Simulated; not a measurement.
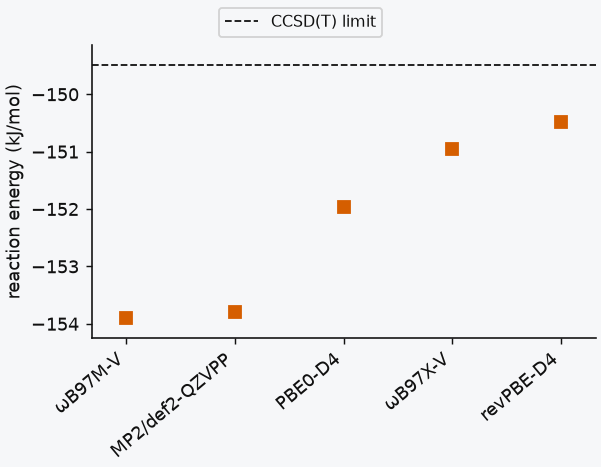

Electronic reaction energy of C₃H₈Si (CC[Si]C) [singlet] + HCl (Cl) → C₂H₅ClSi (CC[Si]Cl) [singlet] + CH₄ (C) (SMILES in brackets) at several levels (functionals in def2-TZVPP unless a basis is named), isolated molecules at PBE0-D4 triple-zeta geometries, minima by their frequencies, no zero-point or thermal terms. The line is frozen-core CCSD(T) at the basis limit (MP2 extrapolated from triple and quadruple zeta, plus CCSD(T) less MP2 in a smaller set). The distance of MP2/def2-QZVPP to the limit includes basis error.

What do zero-point energy and temperature add?

Answer. Zero-point change 9.9 kJ/mol; at 298.15 K and 1 bar the CCSD(T) limit plus thermal terms gives an enthalpy of reaction of −140.4 and a free energy of −140.3 kJ/mol (harmonic PBE0-D4 modes, ideal gas).

What range do the values span, the line included?

Answer. From −153.9 kJ/mol (ωB97M-V) to −149.5 kJ/mol (CCSD(T) limit).

Note: one conformer of each flexible molecule.
